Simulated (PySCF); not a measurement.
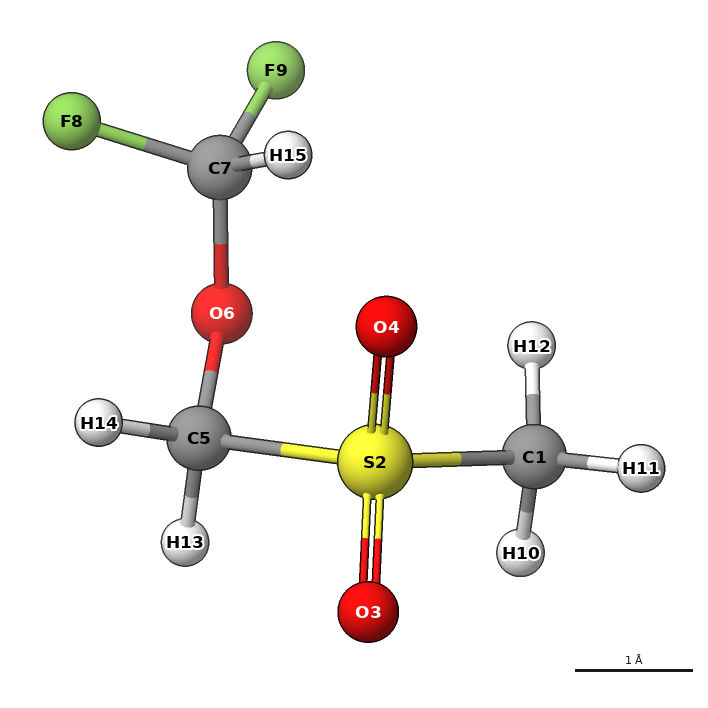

The view is orthographic, and the bar gives the scale. Geometry: an image of a reaction path computed with GFN2-xTB, not a minimum.

Give an XYZ file in the frame of the picture: x to the right, y up, z towards the viewer, origin at the mean of the atomic positions.

```xyz
15
C3H6F2O3S
C    1.77  -0.80  -0.24
S    0.41  -0.84   0.94
O    0.35  -2.13   1.57
O    0.50   0.32   1.79
C   -1.10  -0.64  -0.10
O   -0.91   0.43  -0.98
C   -0.93   1.68  -0.43
F   -2.20   2.08  -0.18
F   -0.44   2.52  -1.36
H    1.65  -1.62  -0.93
H    2.69  -0.90   0.33
H    1.75   0.16  -0.75
H   -1.22  -1.53  -0.71
H   -1.97  -0.50   0.56
H   -0.34   1.79   0.50
```

The PBE0/pcSseg-1 NMR shielding run behind this (15 atoms in its input) took 25 s of wall time on one thread of Intel Xeon Platinum 8375C, with a peak memory of 0.91 GiB. The host was shared with other jobs.
